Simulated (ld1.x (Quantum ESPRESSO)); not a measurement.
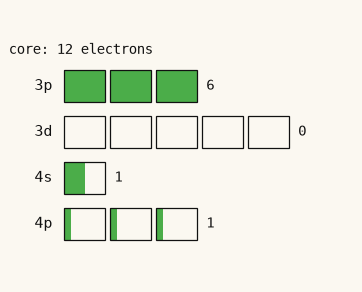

Figure 1. The valence shells of the reference configuration: a box for each of the 2l + 1 orbitals, shaded by the share of the shell that is filled, with the electron count at the right.

**Ca: pseudopotential generation (part 1 of 2)**

Calcium (Ca, Z = 20), core [Ne] 3s2, reference valence 3p6 3d0 4s1 4p1, valence charge 8. Computed at this level: TM potential, PBE, scalar-relativistic, made with ld1.x (Quantum ESPRESSO) 7.5.

### Input file
```
 &input
   title='Ca', zed=20., rel=1, dft='PBE', iswitch=3,
   config='[Ar] 3d0 4s1 4p1',
   nld=3, rlderiv=3.05, eminld=-4.0, emaxld=5.0, deld=0.02
 /
 &inputp
   pseudotype=2, tm=.true., lloc=1,
   nlcc=.false.,
   file_pseudopw='Ca.UPF', file_wfcaegen='ae.wfc', file_wfcncgen='nc.wfc', file_beta='beta', file_chi='chi'
 /
3
4S  1  0   1.00   0.00  2.80  2.80  0.0
3D  3  2   0.00   0.00  1.75  1.75  0.0
3P  2  1   6.00   0.00  1.45  1.45  0.0
 &test
   configts(1)='3p6 3d0 4s1 4p1'
 /
```

### Input of the test run
```
 &input
   title='Ca', zed=20., rel=1, dft='PBE', iswitch=2,
   config='[Ar] 3d0 4s1 4p1'
 /
 &test
   file_pseudo='Ca.UPF', nconf=8,
   configts(1)='3p6 3d0 4s1 4p1',
   configts(2)='3p6 3d0 4s2 4p0',
   configts(3)='3p6 3d0 4s1 4p0',
   configts(4)='3p6 3d0 4s0 4p0',
   configts(5)='3p6 3d0 4s1.5 4p0',
   configts(6)='3p6 3d0 4s0 4p2',
   configts(7)='3p5 3d0 4s2 4p0',
   configts(8)='3p6 3d1 4s0 4p0'
 /
```

Hardware: 1 CPU thread, shared host.

Run as:
```bash
ld1.x < Ca.in > Ca.out
```

### Log
```
     Program LD1 v.7.5
     --------------------------- All-electron run ----------------------------

     Ca
     scalar relativistic calculation

     atomic number is 20.00
     dft =PBE   lsd =0 sic =0 latt =0  beta=0.20 tr2=1.0E-14
     Exchange-correlation= PBE
                           (   1   4   3   4   0   0   0)
     mesh =1169 r(mesh) =  99.90979 a.u. xmin = -7.00 dx = 0.01250
     1 Ry =  13.60569312 eV, c = 137.03599908

     n l     nl                  e(Ry)          e(Ha)          e(eV)
     1 0     1S 1( 2.00)      -290.3788      -145.1894     -3950.8055
     2 0     2S 1( 2.00)       -30.5582       -15.2791      -415.7649
     2 1     2P 1( 6.00)       -24.7052       -12.3526      -336.1311
     3 0     3S 1( 2.00)        -3.5613        -1.7807       -48.4542
     3 1     3P 1( 6.00)        -2.1573        -1.0787       -29.3518
     3 2     3D 1( 0.00)        -0.2227        -0.1114        -3.0303
     4 0     4S 1( 1.00)        -0.3248        -0.1624        -4.4194
     4 1     4P 1( 1.00)        -0.1427        -0.0713        -1.9414

     final scf error:  2.5E-15 reached in  26 iterations

     Etot =   -1360.474315 Ry,    -680.237158 Ha,  -18510.196032 eV

     Ekin =    1369.722489 Ry,     684.861245 Ha,   18636.023853 eV
     Encl =   -3229.283457 Ry,   -1614.641728 Ha,  -43936.639722 eV
     Eh   =     570.974714 Ry,     285.487357 Ha,    7768.506737 eV
     Exc  =     -71.888061 Ry,     -35.944031 Ha,    -978.086900 eV

     normalization and overlap integrals

     s(1S/1S) =  1.000000  <r> =   0.0768  <r2> =    0.0079  r(max) =   0.0500
     s(2S/2S) =  1.000000  <r> =   0.3643  <r2> =    0.1572  r(max) =   0.2987
     s(2P/2P) =  1.000000  <r> =   0.3278  <r2> =    0.1330  r(max) =   0.2477
     s(3S/3S) =  1.000000  <r> =   1.1552  <r2> =    1.5398  r(max) =   0.9918
     s(3P/3P) =  1.000000  <r> =   1.2682  <r2> =    1.8967  r(max) =   1.0427
     s(3D/3D) =  1.000000  <r> =   2.1824  <r2> =    6.5665  r(max) =   1.2577
     s(4S/4S) =  1.000000  <r> =   3.9384  <r2> =   17.7653  r(max) =   3.3343
     s(4P/4P) =  1.000000  <r> =   5.1801  <r2> =   31.0371  r(max) =   4.2813

     ------------------------ End of All-electron run ------------------------

     --------------------- Generating NC pseudopotential ---------------------

      Generating local pot.: lloc=1, matching radius rcloc =   1.4500

      Wfc   4S  rcut= 2.799  Using Troullier-Martins method

      Wfc   3D  rcut= 1.741  Using Troullier-Martins method

     ------------------- End of pseudopotential generation -------------------

     --------------------------- All-electron run ----------------------------

     Ca
     scalar relativistic calculation

     atomic number is 20.00
     dft =PBE   lsd =0 sic =0 latt =0  beta=0.20 tr2=1.0E-14
     Exchange-correlation= PBE
                           (   1   4   3   4   0   0   0)
     mesh =1169 r(mesh) =  99.90979 a.u. xmin = -7.00 dx = 0.01250
     1 Ry =  13.60569312 eV, c = 137.03599908

     n l     nl                  e(Ry)          e(Ha)          e(eV)
     1 0     1S 1( 2.00)      -290.3788      -145.1894     -3950.8055
     2 0     2S 1( 2.00)       -30.5582       -15.2791      -415.7649
     2 1     2P 1( 6.00)       -24.7052       -12.3526      -336.1311
     3 0     3S 1( 2.00)        -3.5613        -1.7807       -48.4542
     3 1     3P 1( 6.00)        -2.1573        -1.0787       -29.3518
     3 2     3D 1( 0.00)        -0.2227        -0.1114        -3.0303
     4 0     4S 1( 1.00)        -0.3248        -0.1624        -4.4194
     4 1     4P 1( 1.00)        -0.1427        -0.0713        -1.9414

     final scf error:  2.5E-15 reached in  26 iterations

     Etot =   -1360.474315 Ry,    -680.237158 Ha,  -18510.196032 eV

     Ekin =    1369.722489 Ry,     684.861245 Ha,   18636.023853 eV
     Encl =   -3229.283457 Ry,   -1614.641728 Ha,  -43936.639722 eV
     Eh   =     570.974714 Ry,     285.487357 Ha,    7768.506737 eV
     Exc  =     -71.888061 Ry,     -35.944031 Ha,    -978.086900 eV

     normalization and overlap integrals

     s(1S/1S) =  1.000000  <r> =   0.0768  <r2> =    0.0079  r(max) =   0.0500
     s(2S/2S) =  1.000000  <r> =   0.3643  <r2> =    0.1572  r(max) =   0.2987
     s(2P/2P) =  1.000000  <r> =   0.3278  <r2> =    0.1330  r(max) =   0.2477
     s(3S/3S) =  1.000000  <r> =   1.1552  <r2> =    1.5398  r(max) =   0.9918
     s(3P/3P) =  1.000000  <r> =   1.2682  <r2> =    1.8967  r(max) =   1.0427
     s(3D/3D) =  1.000000  <r> =   2.1824  <r2> =    6.5665  r(max) =   1.2577
     s(4S/4S) =  1.000000  <r> =   3.9384  <r2> =   17.7653  r(max) =   3.3343
     s(4P/4P) =  1.000000  <r> =   5.1801  <r2> =   31.0371  r(max) =   4.2813

     ------------------------ End of All-electron run ------------------------

     Computing logarithmic derivative in   3.03599
     Message from routine run_pseudo:
     Warning: convergence not achieved
     Computing logarithmic derivative in   3.03599
     Computing the partial wave expansion
     R is outside the sphere for l=    0 j= 0.00
       no projector for channel:   1
     R is outside the sphere for l=    2 j= 0.00

     ---------------------- Testing the pseudopotential ----------------------

     Ca
     scalar relativistic calculation

     atomic number is 20.00   valence charge is  8.00
     dft =PBE   lsd =0 sic =0 latt =0  beta=0.20 tr2=1.0E-14
     mesh =1169 r(mesh) =  99.90979 xmin = -7.00 dx = 0.01250

     n l     nl             e AE (Ry)        e PS (Ry)    De AE-PS (Ry)
     2 1     3P   1( 6.00)       -2.15731       -2.15733        0.00002
     3 2     3D   1( 0.00)       -0.22273       -0.22272       -0.00000
     1 0     4S   1( 1.00)       -0.32482       -0.32482        0.00000
     3 1     4P   1( 1.00)       -0.14269       -0.14319        0.00050

     eps = 4.6E-11  iter =201

     Etot =   -1360.474315 Ry,    -680.237158 Ha,  -18510.196032 eV
     Etotps =   -43.947444 Ry,     -21.973722 Ha,    -597.935438 eV

     Ekin =      21.865585 Ry,      10.932793 Ha,     297.496444 eV
     Encl =     -91.806759 Ry,     -45.903379 Ha,   -1249.094587 eV
     Ehrt =      32.524283 Ry,      16.262142 Ha,     442.515415 eV
     Ecxc =      -6.772545 Ry,      -3.386273 Ha,     -92.145173 eV
     Epseu=       0.241991 Ry,       0.120996 Ha,       3.292462 eV

     ---------------------- End of pseudopotential test ----------------------
```

### Output of the test run (extracts)
```
     ---------------------- Testing the pseudopotential ----------------------

     Ca
     scalar relativistic calculation

     atomic number is 20.00   valence charge is  8.00
     dft =PBE   lsd =0 sic =0 latt =0  beta=0.20 tr2=1.0E-14
     mesh =1169 r(mesh) =  99.90979 xmin = -7.00 dx = 0.01250

     n l     nl             e AE (Ry)        e PS (Ry)    De AE-PS (Ry)
     2 1     3P   1( 6.00)       -2.15731       -2.15733        0.00002
     3 2     3D   1( 0.00)       -0.22273       -0.22272       -0.00000
     1 0     4S   1( 1.00)       -0.32482       -0.32482        0.00000
     3 1     4P   1( 1.00)       -0.14269       -0.14319        0.00050

     eps = 6.7E-11  iter =201

     Etot =   -1360.474315 Ry,    -680.237158 Ha,  -18510.196032 eV
     Etotps =   -43.947444 Ry,     -21.973722 Ha,    -597.935438 eV

     Ekin =      21.865585 Ry,      10.932793 Ha,     297.496444 eV
     Encl =     -91.806759 Ry,     -45.903379 Ha,   -1249.094587 eV
     Ehrt =      32.524283 Ry,      16.262142 Ha,     442.515415 eV
     Ecxc =      -6.772545 Ry,      -3.386273 Ha,     -92.145173 eV
     Epseu=       0.241991 Ry,       0.120996 Ha,       3.292462 eV

     ---------------------- End of pseudopotential test ----------------------

     ---------------------- Testing the pseudopotential ----------------------

     Ca
     scalar relativistic calculation

     atomic number is 20.00   valence charge is  8.00
     dft =PBE   lsd =0 sic =0 latt =0  beta=0.20 tr2=1.0E-14
     mesh =1169 r(mesh) =  99.90979 xmin = -7.00 dx = 0.01250

     n l     nl             e AE (Ry)        e PS (Ry)    De AE-PS (Ry)
     2 1     3P   1( 6.00)       -2.05856       -2.06658        0.00802  !
     3 2     3D   1( 0.00)       -0.14307       -0.14733        0.00425
     1 0     4S   1( 2.00)       -0.27681       -0.27752        0.00070
     3 1     4P   1( 0.00)       -0.10309       -0.10389        0.00080

     eps = 7.7E-13  iter =201

     Etot =   -1360.652303 Ry,    -680.326152 Ha,  -18512.617684 eV
     Etotps =   -44.125145 Ry,     -22.062573 Ha,    -600.353183 eV
     dEtot_ae =      -0.177988 Ry
     dEtot_ps =      -0.177701 Ry,   Delta E=      -0.000287 Ry

     Ekin =      21.551208 Ry,      10.775604 Ha,     293.219123 eV
     Encl =     -92.475248 Ry,     -46.237624 Ha,   -1258.189848 eV
     Ehrt =      33.178083 Ry,      16.589042 Ha,     451.410821 eV
     Ecxc =      -6.830273 Ry,      -3.415136 Ha,     -92.930593 eV
     Epseu=       0.451084 Ry,       0.225542 Ha,       6.137314 eV

     ---------------------- End of pseudopotential test ----------------------

     ---------------------- Testing the pseudopotential ----------------------

     Ca
     scalar relativistic calculation

     atomic number is 20.00   valence charge is  8.00
     dft =PBE   lsd =0 sic =0 latt =0  beta=0.20 tr2=1.0E-14
     mesh =1169 r(mesh) =  99.90979 xmin = -7.00 dx = 0.01250

     n l     nl             e AE (Ry)        e PS (Ry)    De AE-PS (Ry)
     2 1     3P   1( 6.00)       -2.56374       -2.56724        0.00349
     3 2     3D   1( 0.00)       -0.61281       -0.61492        0.00212
     1 0     4S   1( 1.00)       -0.65894       -0.65891       -0.00003
     3 1     4P   1( 0.00)       -0.43600       -0.43709        0.00110

     eps = 1.5E-10  iter =201

     Etot =   -1360.188587 Ry,    -680.094293 Ha,  -18506.308498 eV
     Etotps =   -43.660876 Ry,     -21.830438 Ha,    -594.036483 eV
     dEtot_ae =       0.285728 Ry
     dEtot_ps =       0.286568 Ry,   Delta E=      -0.000839 Ry

     Ekin =      21.511044 Ry,      10.755522 Ha,     292.672657 eV
     Encl =     -88.461613 Ry,     -44.230807 Ha,   -1203.581562 eV
     Ehrt =      29.515542 Ry,      14.757771 Ha,     401.579413 eV
     Ecxc =      -6.536156 Ry,      -3.268078 Ha,     -88.928937 eV
     Epseu=       0.310307 Ry,       0.155154 Ha,       4.221945 eV

     ---------------------- End of pseudopotential test ----------------------

     ---------------------- Testing the pseudopotential ----------------------

     Ca
     scalar relativistic calculation

     atomic number is 20.00   valence charge is  8.00
     dft =PBE   lsd =0 sic =0 latt =0  beta=0.20 tr2=1.0E-14
     mesh =1169 r(mesh) =  99.90979 xmin = -7.00 dx = 0.01250

     n l     nl             e AE (Ry)        e PS (Ry)    De AE-PS (Ry)
     2 1     3P   1( 6.00)       -3.16483       -3.15781       -0.00702  !
     3 2     3D   1( 0.00)       -1.17112       -1.16544       -0.00569  !
     1 0     4S   1( 0.00)       -1.06864       -1.06447       -0.00417
     3 1     4P   1( 0.00)       -0.78384       -0.78222       -0.00162

     eps = 1.6E-15  iter = 11

     Etot =   -1359.319767 Ry,    -679.659883 Ha,  -18494.487606 eV
     Etotps =   -42.794022 Ry,     -21.397011 Ha,    -582.242324 eV
     dEtot_ae =       1.154548 Ry
     dEtot_ps =       1.153423 Ry,   Delta E=       0.001125 Ry

     Ekin =      21.484740 Ry,      10.742370 Ha,     292.314774 eV
     Encl =     -83.717328 Ry,     -41.858664 Ha,   -1139.032277 eV
     Ehrt =      25.683980 Ry,      12.841990 Ha,     349.448350 eV
     Ecxc =      -6.245413 Ry,      -3.122706 Ha,     -84.973171 eV

     ---------------------- End of pseudopotential test ----------------------

     ---------------------- Testing the pseudopotential ----------------------

     Ca
     scalar relativistic calculation

     atomic number is 20.00   valence charge is  8.00
     dft =PBE   lsd =0 sic =0 latt =0  beta=0.20 tr2=1.0E-14
     mesh =1169 r(mesh) =  99.90979 xmin = -7.00 dx = 0.01250

     n l     nl             e AE (Ry)        e PS (Ry)    De AE-PS (Ry)
     2 1     3P   1( 6.00)       -2.29785       -2.30420        0.00636  !
     3 2     3D   1( 0.00)       -0.36541       -0.36913        0.00372
     1 0     4S   1( 1.50)       -0.46168       -0.46231        0.00063
     3 1     4P   1( 0.00)       -0.26285       -0.26400        0.00115

     eps = 6.7E-12  iter =201

     Etot =   -1360.468290 Ry,    -680.234145 Ha,  -18510.114061 eV
     Etotps =   -43.940777 Ry,     -21.970389 Ha,    -597.844728 eV
     dEtot_ae =       0.006025 Ry
     dEtot_ps =       0.006667 Ry,   Delta E=      -0.000642 Ry

     Ekin =      21.533665 Ry,      10.766832 Ha,     292.980437 eV
     Encl =     -90.571087 Ry,     -45.285544 Ha,   -1232.282418 eV
     Ehrt =      31.385135 Ry,      15.692568 Ha,     427.016521 eV
     Ecxc =      -6.685927 Ry,      -3.342964 Ha,     -90.966673 eV
     Epseu=       0.397437 Ry,       0.198718 Ha,       5.407405 eV

     ---------------------- End of pseudopotential test ----------------------
```

(Continued in part 2.) Outcome of the run: generated, with a ghost state.

Time and hardware: the calculation behind this took 2.1 s of wall time on one thread (processor not recorded).
